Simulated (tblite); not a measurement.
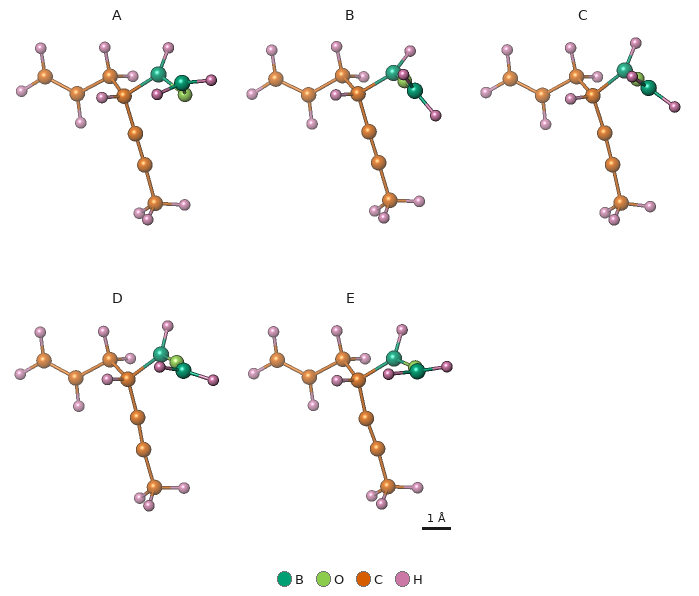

5 geometries from one relaxation of C₇H₁₂B₂O, in shuffled order. The picture is a ball-and-stick view, seen from a free direction.

These are results of GFN2-xTB geometry optimisation, gas phase (tblite 0.8.0), not measurements. 

Q: Order the frames from highest to lowest energy.

A: A, E, D, C, B. They are steps 0, 9, 18, 32, 99, at +194.4 kJ/mol, +51.9 kJ/mol, +19.6 kJ/mol, +4.16 kJ/mol relative to the last. The energy falls by 194.4 kJ/mol in 99 geometry steps. An H atom moves most after the best rigid fit: 1.36 Å. By element the largest moves are H 1.36 Å, O 0.78 Å, B 0.31 Å, C 0.14 Å. Among the contacts that change: B–O 1.472 → 1.296 Å, B–C 1.573 → 1.619 Å, C–C 1.502 → 1.543 Å, C–C 1.481 → 1.449 Å. Among the angles between lasting bonds that change: B–O–B 110.5° → 176.7°, B–C–C 108.1° → 113.8°, C–C–H 104.4° → 110.0°. Groups turn about B–C by about 25°.

The GFN2-xTB geometry optimisation behind this (22 atoms in its input) took 0.95 s (wall time) on one thread of Intel Xeon Platinum 8488C, with a peak memory of 0.18 GiB. The host was shared, so the time is rough.
